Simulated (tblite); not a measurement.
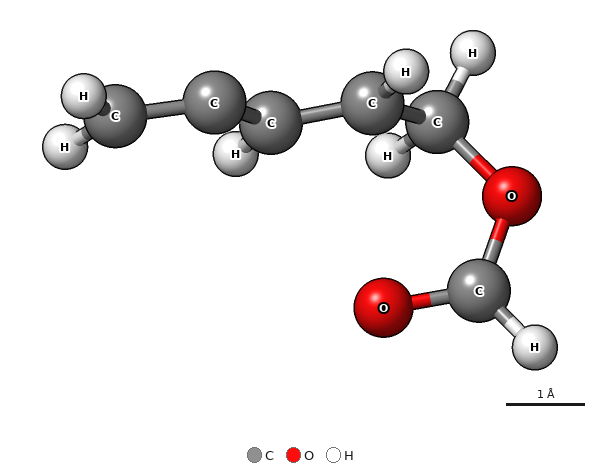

Fig. 1: The starting structure (ball-and-stick view, seen at a tilt).

Geometry relaxation, with input and output: C$_{6}$H$_{7}$O$_{2}$ (part 1 of 2)

The run: geometry relaxation of C$_{6}$H$_{7}$O$_{2}$, multiplicity 2. Method and program: GFN2-xTB geometry optimisation, gas phase (tblite 0.8.0).

It belongs to a series of runs on one base structure; here: H removed from sp2 C.

**What the program printed**
```
step      E/eV     max force
  0    -662.90273    5.121
  1    -663.18508    5.348
  2    -663.39692    1.203
  3    -663.46966    0.843
  4    -663.55771    0.726
  5    -663.58810    0.534
  6    -663.62692    0.568
  7    -663.65173    0.477
  8    -663.66383    0.337
  9    -663.67346    0.321
 10    -663.68130    0.284
 11    -663.69026    0.265
 12    -663.69895    0.216
 13    -663.70386    0.139
 14    -663.70659    0.125
 15    -663.70852    0.103
 16    -663.71056    0.137
 17    -663.71282    0.118
 18    -663.71515    0.133
 19    -663.71745    0.136
 20    -663.71992    0.141
 21    -663.72263    0.122
 22    -663.72519    0.126
 23    -663.72726    0.136
 24    -663.72898    0.129
 25    -663.73057    0.098
 26    -663.73211    0.096
 27    -663.73354    0.102
 28    -663.73480    0.090
 29    -663.73606    0.101
 30    -663.73751    0.112
 31    -663.73920    0.096
 32    -663.74098    0.108
 33    -663.74273    0.111
 34    -663.74463    0.118
 35    -663.74698    0.134
 36    -663.75015    0.180
 37    -663.75439    0.201
 38    -663.75941    0.320
 39    -663.76502    0.192
 40    -663.75139    1.452
 41    -663.77494    0.230
 42    -663.78177    0.242
 43    -663.80317    0.681
 44    -663.82379    0.605
 45    -663.88454    0.683
 46    -663.88978    1.355
 47    -663.98514    1.413
 48    -664.06334    1.188
 49    -664.13669    1.842
 50    -664.15361    1.268
 51    -664.24702    0.600
 52    -664.27489    0.612
 53    -664.30256    0.453
 54    -664.34383    0.338
 55    -664.36320    0.429
 56    -664.37909    0.365
 57    -664.38681    0.253
 58    -664.39128    0.203
 59    -664.39383    0.136
 60    -664.39749    0.149
 61    -664.40158    0.130
 62    -664.40421    0.135
 63    -664.40663    0.115
 64    -664.40883    0.112
 65    -664.41032    0.074
 66    -664.41121    0.073
 67    -664.41196    0.075
 68    -664.41287    0.070
 69    -664.41389    0.085
 70    -664.41495    0.094
 71    -664.41613    0.102
 72    -664.41759    0.111
 73    -664.41929    0.121
 74    -664.42092    0.109
 75    -664.42235    0.099
 76    -664.42366    0.090
 77    -664.42503    0.109
 78    -664.42615    0.085
 79    -664.42680    0.053
 80    -664.42709    0.035
 81    -664.42727    0.026
 82    -664.42739    0.026
 83    -664.42748    0.025
 84    -664.42755    0.026
 85    -664.42764    0.028
 86    -664.42774    0.034
 87    -664.42787    0.037
 88    -664.42803    0.033
 89    -664.42825    0.043
 90    -664.42855    0.060
 91    -664.42901    0.078
 92    -664.42964    0.090
 93    -664.43034    0.076
 94    -664.43096    0.059
 95    -664.43141    0.062
 96    -664.43179    0.079
 97    -664.43225    0.077
 98    -664.43278    0.070
 99    -664.43317    0.046
100    -664.43320    0.146
101    -664.43351    0.037
102    -664.43363    0.032
103    -664.43395    0.036
104    -664.43425    0.046
105    -664.43468    0.055
106    -664.43517    0.058
107    -664.43574    0.055
108    -664.43613    0.038
109    -664.43623    0.143
110    -664.43638    0.028
111    -664.43643    0.023
112    -664.43646    0.024
113    -664.43651    0.024
114    -664.43667    0.023
115    -664.43683    0.026
116    -664.43705    0.032
117    -664.43724    0.035
118    -664.43739    0.038
119    -664.43753    0.037
120    -664.43772    0.036
121    -664.43799    0.034
122    -664.43830    0.054
123    -664.43867    0.068
124    -664.43909    0.076
125    -664.43957    0.075
126    -664.44017    0.056
127    -664.44061    0.084
128    -664.44104    0.186
129    -664.44141    0.078
130    -664.44160    0.048
131    -664.44171    0.044
132    -664.44184    0.052
133    -664.44204    0.046
134    -664.44226    0.028
135    -664.44241    0.026
136    -664.44250    0.019
137    -664.44254    0.011
138    -664.44256    0.010
139    -664.44257    0.012
140    -664.44258    0.011
141    -664.44259    0.010
142    -664.44261    0.012
143    -664.44264    0.016
144    -664.44271    0.022
145    -664.44284    0.031
146    -664.44310    0.048
147    -664.44348    0.065
148    -664.44387    0.087
149    -664.44425    0.055
150    -664.44452    0.094
151    -664.44470    0.069
152    -664.44482    0.051
153    -664.44489    0.047
154    -664.44499    0.034
155    -664.44503    0.027
156    -664.44506    0.018
157    -664.44508    0.010
158    -664.44509    0.006
```

**Trajectory as extended XYZ (Å, eV, eV/Å), 15 of the 159 frames kept, from step=0 to step=158**
```
15
Properties=species:S:1:pos:R:3:forces:R:3 step=0 energy=-662.90273
C     3.1763    0.0511   -0.4677    0.4640   0.2730   1.2560
C     2.0415   -0.0993    0.1740   -0.2580  -0.3880  -2.1700
C     0.7741   -0.4520   -0.4224   -0.0050   0.2350   1.9170
C    -0.2651   -0.5542    0.4225    0.7490  -1.0040  -0.6100
C    -1.6180   -0.9148   -0.1030    0.4800   0.9950  -0.9190
O    -2.4425    0.2034    0.2666   -1.2010   1.9700  -0.2870
C    -2.1120    1.4764   -0.1915    3.9050  -2.4350  -2.2460
O    -1.0943    1.5988   -0.9202   -3.4860   0.2810   2.0700
H     4.0569    0.3104    0.1345   -0.1580  -0.1190  -0.7260
H     3.2606   -0.0587   -1.5501    0.1800   0.0730   0.2510
H     0.6329   -0.6067   -1.4923    0.3300   0.1000   0.2420
H    -0.1015   -0.4009    1.4943   -0.4110  -0.0570  -0.5250
H    -2.0104   -1.8613    0.2718   -0.3440   0.4230   0.4230
H    -1.5790   -1.0201   -1.2350   -0.0340   0.3190   1.0270
H    -2.7240    2.3360    0.0909   -0.2130  -0.6670   0.2970
15
Properties=species:S:1:pos:R:3:forces:R:3 step=11 energy=-663.69026
C     3.2581    0.0626   -0.4742   -0.0010  -0.0190   0.0800
C     2.0998   -0.1526    0.0808    0.0500  -0.0280   0.0120
C     0.8017   -0.4794   -0.3618    0.0060  -0.0130   0.0490
C    -0.2623   -0.6189    0.4241   -0.1800  -0.1770   0.0820
C    -1.6364   -0.8697   -0.1126   -0.0910   0.1820   0.0050
O    -2.4856    0.2508    0.2180   -0.0030  -0.0540   0.0580
C    -2.0969    1.4246   -0.2414    0.0650  -0.0890  -0.0500
O    -1.1660    1.6424   -0.9585   -0.1430   0.1250  -0.0330
H     4.1342    0.3345    0.0841    0.1170   0.0430   0.1090
H     3.4106   -0.0243   -1.5451    0.0870   0.0050  -0.2160
H     0.6738   -0.5946   -1.4382    0.0080  -0.0280  -0.0730
H    -0.2024   -0.4632    1.4928    0.0440  -0.0560  -0.0220
H    -2.1403   -1.7227    0.3568    0.1590   0.0460  -0.1090
H    -1.6103   -0.9677   -1.2061   -0.0150  -0.1150   0.1240
H    -2.7825    2.1861    0.1537   -0.1010   0.1790  -0.0170
15
Properties=species:S:1:pos:R:3:forces:R:3 step=23 energy=-663.72726
C     3.2955    0.0437   -0.4707    0.0470  -0.0190  -0.0120
C     2.1337   -0.2251    0.0532    0.0210   0.0210   0.0170
C     0.8193   -0.5197   -0.3688    0.0150   0.0080  -0.0250
C    -0.2404   -0.6442    0.4295    0.0500  -0.0580  -0.0140
C    -1.6260   -0.8357   -0.0915   -0.0330   0.0300   0.0020
O    -2.4639    0.2830    0.2575   -0.0270   0.0950   0.0710
C    -2.1683    1.4590   -0.2652   -0.0490   0.0540   0.0140
O    -1.3015    1.7241   -1.0429    0.0140  -0.1320  -0.0290
H     4.1487    0.3257    0.1268    0.0080  -0.0400   0.0370
H     3.4981    0.0052   -1.5441   -0.0190   0.0180   0.0040
H     0.6681   -0.6106   -1.4466    0.0030   0.0330  -0.0380
H    -0.1514   -0.5647    1.5031    0.0270   0.0620   0.0120
H    -2.1115   -1.6949    0.3782   -0.0420   0.0030  -0.0340
H    -1.6258   -0.9430   -1.1800    0.0320  -0.0350  -0.0320
H    -2.8791    2.2051    0.1339   -0.0460  -0.0410   0.0250
15
Properties=species:S:1:pos:R:3:forces:R:3 step=34 energy=-663.74463
C     3.3333    0.0127   -0.4487    0.0040  -0.0290  -0.0030
C     2.1565   -0.2726    0.0320   -0.0020   0.0150  -0.0540
C     0.8345   -0.5217   -0.4067    0.0470   0.0630   0.0250
C    -0.2088   -0.6466    0.4168   -0.0210   0.0240   0.0070
C    -1.6195   -0.8045   -0.0568    0.0320   0.0320  -0.0400
O    -2.4380    0.3099    0.3541    0.0170  -0.0150  -0.0350
C    -2.2439    1.4512   -0.2778    0.0190   0.0290  -0.0230
O    -1.4535    1.6773   -1.1445    0.0150  -0.0760  -0.0520
H     4.1825    0.2198    0.1876   -0.0340  -0.0640  -0.0160
H     3.5526    0.0656   -1.5192   -0.0190   0.0500   0.0410
H     0.6822   -0.5751   -1.4897   -0.0310  -0.0450   0.0980
H    -0.0706   -0.5650    1.4871   -0.0380  -0.0180  -0.0360
H    -2.1200   -1.6761    0.3764    0.1060   0.0260   0.0260
H    -1.6368   -0.8638   -1.1496   -0.0340  -0.0240  -0.0360
H    -2.9550    2.1968    0.1113   -0.0580   0.0340   0.0970
15
Properties=species:S:1:pos:R:3:forces:R:3 step=45 energy=-663.88454
C     3.4912   -0.0937   -0.4006   -0.0930   0.0040   0.1350
C     2.2584   -0.3971   -0.1251   -0.2070  -0.1550  -0.3030
C     0.9193   -0.5008   -0.4747   -0.0410   0.1680   0.0760
C    -0.1137   -0.5272    0.3982   -0.3360  -0.2500   0.0030
C    -1.5474   -0.6758   -0.0113    0.0290  -0.2430  -0.0600
O    -2.3464    0.4187    0.4819    0.1250  -0.4460   0.1560
C    -2.5120    1.4123   -0.3467    0.1490   0.3710  -0.2040
O    -2.0864    1.5193   -1.4579    0.0250  -0.0430  -0.2060
H     4.3004   -0.3708    0.2860   -0.2200   0.0910  -0.6400
H     3.7198    0.4949   -1.3040    0.2230   0.0400   0.6040
H     0.6802   -0.5996   -1.5458    0.1640  -0.2250   0.3360
H     0.0058   -0.5468    1.4754    0.2900   0.2580  -0.1710
H    -1.9881   -1.5710    0.4432    0.0400   0.0250   0.0710
H    -1.6816   -0.7342   -1.0982    0.1740   0.0730   0.0290
H    -3.1040    2.1798    0.1520   -0.3210   0.3310   0.1720
15
Properties=species:S:1:pos:R:3:forces:R:3 step=56 energy=-664.37909
C     3.5047   -0.1083   -0.3396   -0.2050  -0.0990   0.0210
C     2.2501   -0.4125   -0.3354    0.1310   0.1260  -0.2620
C     0.9309   -0.5771   -0.5459    0.1280  -0.0180   0.0420
C    -0.0686   -0.4967    0.4030    0.0750  -0.0030  -0.3570
C    -1.4959   -0.6517    0.0099    0.0430   0.0310   0.0410
O    -2.2665    0.4743    0.4792   -0.0560   0.2170  -0.0210
C    -2.6412    1.4041   -0.3815   -0.0110  -0.1740   0.1700
O    -2.5074    1.4031   -1.5680    0.0990  -0.0400  -0.0630
H     4.2908   -0.8094   -0.1089    0.0050  -0.1410   0.0760
H     3.8618    0.8861   -0.5674   -0.0460   0.1320   0.0380
H     0.6440   -0.8286   -1.5656    0.0380  -0.0130   0.0820
H     0.1818   -0.2301    1.4128   -0.1420  -0.0280   0.1530
H    -1.9659   -1.5272    0.4732    0.0280  -0.0190   0.0730
H    -1.5823   -0.7286   -1.0792   -0.0740   0.0480   0.0180
H    -3.1407    2.2105    0.1859   -0.0130  -0.0220  -0.0120
15
Properties=species:S:1:pos:R:3:forces:R:3 step=68 energy=-664.41287
C     3.5086   -0.1136   -0.3185    0.0280   0.0230   0.0170
C     2.2557   -0.3926   -0.4139   -0.0010   0.0170  -0.0470
C     0.9407   -0.5800   -0.6055    0.0090   0.0190   0.0040
C    -0.0415   -0.4822    0.3583   -0.0480   0.0140   0.0400
C    -1.4817   -0.6211    0.0274   -0.0180  -0.0150  -0.0090
O    -2.2364    0.5132    0.5174   -0.0010  -0.0440  -0.0040
C    -2.6558    1.3864   -0.3734    0.0010   0.0000  -0.0150
O    -2.4975    1.3489   -1.5580   -0.0080   0.0250  -0.0060
H     4.2570   -0.8515   -0.0611   -0.0130   0.0160   0.0070
H     3.8851    0.8900   -0.4868    0.0080  -0.0650   0.0260
H     0.6308   -0.8414   -1.6121    0.0100   0.0250  -0.0280
H     0.1988   -0.2525    1.3838    0.0600   0.0220  -0.0140
H    -1.9299   -1.4938    0.5180   -0.0120   0.0040   0.0380
H    -1.6276   -0.6854   -1.0549   -0.0280  -0.0520  -0.0210
H    -3.2107    2.1836    0.1517    0.0140   0.0090   0.0110
15
Properties=species:S:1:pos:R:3:forces:R:3 step=79 energy=-664.42680
C     3.4952   -0.1202   -0.2839    0.0020   0.0520  -0.0110
C     2.2399   -0.3325   -0.4736   -0.0130  -0.0200  -0.0100
C     0.9267   -0.5237   -0.6810   -0.0120  -0.0280   0.0260
C    -0.0389   -0.4475    0.3043    0.0010   0.0040   0.0080
C    -1.4870   -0.6500    0.0449   -0.0010   0.0070   0.0010
O    -2.2546    0.4840    0.5174    0.0100   0.0070   0.0100
C    -2.6437    1.3723   -0.3724    0.0310   0.0090  -0.0120
O    -2.4782    1.3397   -1.5560    0.0110  -0.0070  -0.0030
H     4.1917   -0.9005   -0.0054   -0.0340  -0.0150  -0.0130
H     3.9352    0.8635   -0.3975    0.0010  -0.0160   0.0070
H     0.6145   -0.7743   -1.6900    0.0060   0.0320   0.0200
H     0.2395   -0.1996    1.3169    0.0080   0.0030  -0.0110
H    -1.8807   -1.5006    0.6143    0.0020  -0.0080   0.0060
H    -1.6889   -0.7865   -1.0214    0.0100  -0.0130  -0.0210
H    -3.1750    2.1839    0.1559   -0.0230  -0.0090   0.0030
```

The GFN2-xTB geometry optimisation behind this (15 atoms in its input) needed 0.88 s on one thread of Arm Neoverse V1, with a peak memory of 0.18 GiB. The host was shared with other jobs.
